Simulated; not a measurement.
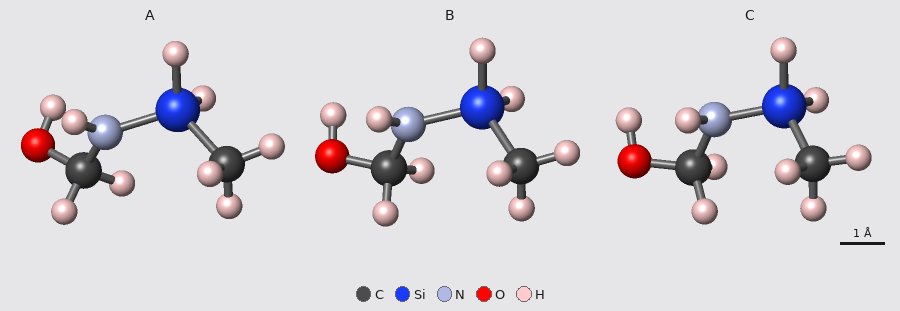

3 geometries from one relaxation of C₂H₉NOSi (coarse preliminary run), in shuffled order. Style: ball-and-stick. Shown at a tilt.

The start comes from a force field.

The calculation used RKS PBE-D4/def2-SVP. Set-up: force threshold 0.03 eV/Å; at most 200 steps.

Question: Put them in the order of the run, from the start to the converged end.

Answer: C, B, A. They are steps 0, 3, 13, at +0.814 eV, +0.045 eV relative to the last. After 12 accepted moves (13 points after the start) the energy has fallen by 0.814 eV. Largest force component: 4.5 eV/Å at the start, 0.019 eV/Å at the end. The line search rejected the trial step at point 9 of the run, counted from 0. The forces were under the threshold at step 10 (counted from 0), but the run went on from there. The atom that moves furthest after the best rigid fit is an H atom (0.92 Å). By element the largest moves are H 0.92 Å, O 0.61 Å, N 0.47 Å, C 0.32 Å, Si 0.20 Å. Among the contacts that change: C–Si 1.775 → 1.889 Å, N–Si 1.676 → 1.751 Å, C–H 1.048 → 1.121 Å, H–Si 1.443 → 1.510 Å. Among the angles between lasting bonds that change: Si–N–H 110.8° → 119.5°, N–C–H 104.8° → 112.4°, C–N–H 107.0° → 113.8°. Cost: 13 s on 4 threads of Intel Xeon Platinum 8559C, on a shared host.
